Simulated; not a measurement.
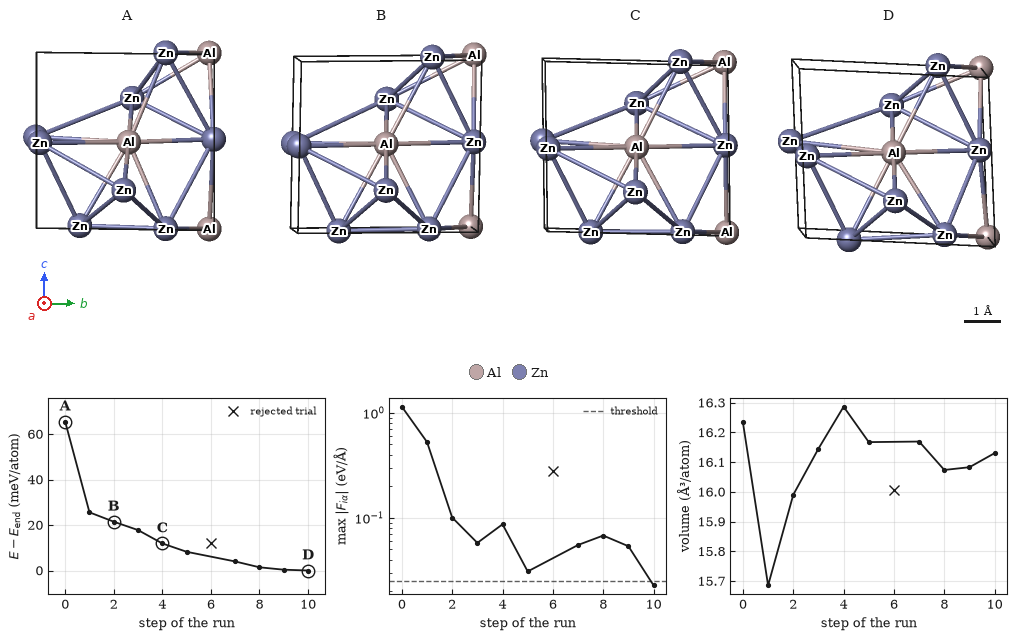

Frames of a relaxation of a crystal of AlZn₃ (a generated structure, set up in P1) (coarse preliminary run), marked on the history of the run. A ball-and-stick model of the cell of the calculation, seen along the a axis.

The calculation used DFT PBE, scalar-relativistic, plane waves, PAW.

Input
```yaml
crystal:
  lattice:
    - [5.1170321939, -0.0478976759, 0.0076783747]
    - [-0.0478976759, 5.0688737067, -0.0315173914]
    - [0.0076783747, -0.0315173914, 5.0075379495]
  atoms:
    - { symbol: Al, position: [0.0230091605, -0.0295529638, 1.0079235691] }
    - { symbol: Al, position: [0.4778724395, 0.5180200161, 0.4956714297] }
    - { symbol: Zn, position: [0.2732445778, -0.0050018944, 0.5184770606] }
    - { symbol: Zn, position: [0.5092395959, 0.7261410924, 0.0064681025] }
    - { symbol: Zn, position: [0.7339356804, 0.0185318577, 0.4864870482] }
    - { symbol: Zn, position: [0.4844047877, 0.2433850602, 0.0177051822] }
    - { symbol: Zn, position: [1.0252792001, 0.5382248868, 0.7452536842] }
    - { symbol: Zn, position: [-0.0269854418, 0.4902519452, 0.2220139235] }
basis:
  ecutwfc: 420
kpoints:
  mp_grid: { grid: [4, 4, 4] }
hamiltonian:
  xc: pbe
scf:
  occupations: { method: gaussian, width: 0.2 }
  lower_state_search: "off"
output:
  forces: true
  stress: true
  eigenvalues: true
relax:
  adjacent_minimum: "off"
  f_tol: 0.025
  max_steps: 60
  cell: { stress_tol: 0.25 }
```

Launched with:
```bash
dft run input.yaml --threads 1 --pin off --max-ram 2048MiB --backend cpu --events-out ev --progress --plain --runs-dir out
```

Describe the path.

The run was cut off at its time limit before the program reported convergence, but its last step already meets the force threshold: the largest component is 0.023 eV/Å against 0.025 eV/Å. The pressure is within 0.19 GPa of its target. After 9 accepted moves (10 points after the start) the energy has fallen by 65.5 meV per atom. The largest force component goes from 1.1 to 0.023 eV/Å. Pressure: 0.82 GPa at the start and 0.19 GPa at the end. The line search rejected the trial step at point 6 of the run, counted from 0. The largest move relative to the cell is that of Zn6, 0.23 Å roughly along [1 0 −3]. By element the largest moves are Zn 0.23 Å, Al 0.20 Å. The drawn cell changes as follows: a 5.117 → 5.014 Å (−2.0 %), b 5.069 → 5.395 Å (+6.4 %), c 5.008 → 4.827 Å (−3.6 %), α 90.7° → 95.0°, β 89.8° → 96.3°, γ 91.1° → 86.1°; the volume changes by −0.6 %. Among the contacts that change: Al1–Zn8 2.680 → 3.149 Å, Al2–Zn3 2.836 → 3.230 Å, Al2–Zn5 2.834 → 3.228 Å, Zn6–Zn7 3.133 → 2.781 Å. Bond angles that change, for instance: Al1–Zn3–Zn6 157.3° → 142.0°, Zn5–Zn3–Zn5 171.0° → 158.6°, Al1–Zn7–Zn8 125.4° → 114.5°. The space group stays P1 (No. 1). Cost: 5.3 min on 1 thread of Arm Neoverse V2, on a shared host, peak memory 0.44 GiB. From step 0 to 2: Zn7 moves most (0.19 Å), volume −1.5 %, energy −44.0 meV per atom. From step 2 to 4: Zn5 moves most (0.09 Å), volume +1.9 %, energy −9.6 meV per atom. From step 4 to 10: Zn7 moves most (0.17 Å), volume −1.0 %, energy −11.9 meV per atom.

| step | E − E(0), meV/atom | largest force component, eV/Å | pressure, GPa | volume, Å³/atom | note |
| --- | --- | --- | --- | --- | --- |
| 0 | 0.00 | 1.1456 | 0.82 | 16.233 |  |
| 1 | -39.90 | 0.5280 | 1.98 | 15.685 |  |
| 2 | -44.01 | 0.1007 | 0.48 | 15.990 |  |
| 3 | -47.70 | 0.0578 | 0.64 | 16.145 |  |
| 4 | -53.57 | 0.0868 | -0.74 | 16.286 |  |
| 5 | -57.24 | 0.0308 | -0.11 | 16.167 |  |
| 6 | -53.40 | 0.2821 | 1.08 | 16.007 | rejected |
| 7 | -61.50 | 0.0551 | -0.09 | 16.169 |  |
| 8 | -64.06 | 0.0678 | 0.41 | 16.074 |  |
| 9 | -65.12 | 0.0537 | 0.31 | 16.083 |  |
| 10 | -65.47 | 0.0227 | 0.19 | 16.130 |  |
